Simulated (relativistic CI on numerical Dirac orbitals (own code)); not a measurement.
```
atom Th  Z=90  charge=4  electrons=86
nucleus A=232  rms_radius_fm=5.7848
hamiltonian dirac-coulomb  breit=on  qed=on  c_scale=1
orbitals kli  potential=per-configuration
slater_scale 0.7
correlation none
mixing on
configurations
  [Xe] 4f14 5d10 6s2 6p6
  [Kr] 4d9 4f14 5s2 5p6 5d10 5f 6s2 6p6
end
absorption N4,5 T=300 lorentz=1.8 gauss=0.5
crystal_field D3h B20=2500 B40=-550 B60=520 B66=-670
```

Multiplet model: relativistic Dirac–Coulomb–Breit theory, one configuration a step, Slater integrals scaled by 0.7, 300 K, Voigt broadening (Lorentzian 1.8 eV, Gaussian 0.5 eV full widths), computed with a radial Dirac CI code.

The N₄,₅ X-ray absorption spectrum that results, with the strongest transitions as sticks:

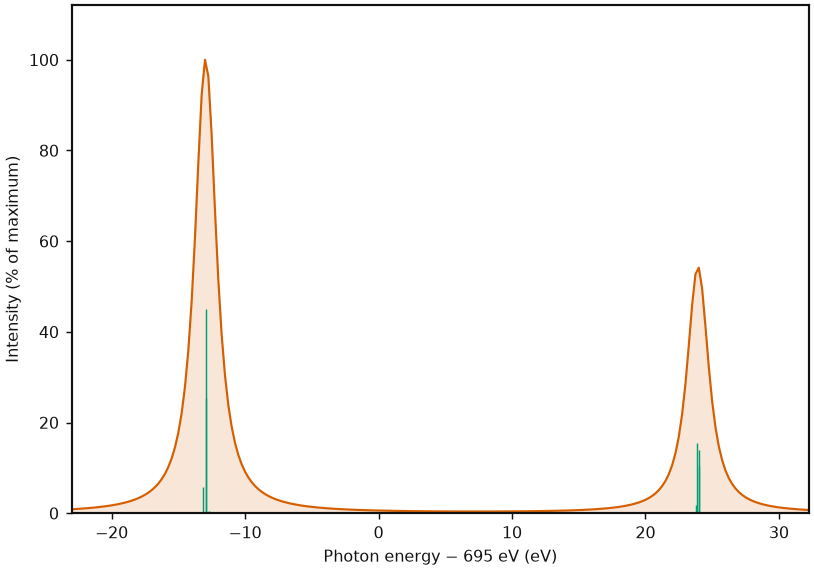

The main maxima lie at 682.0 eV (100) and 718.9 eV (54), heights in % of the largest; the centroid is at 695.0 eV. The lower edge holds 0.65 of the intensity (branching ratio, edges parted at 701 eV), and the core spin-orbit splitting of the orbitals is 37.9 eV. The ground state has S = 0.00.

Caveat: free-ion energies, so absolute edge positions are off by a few eV from solids.
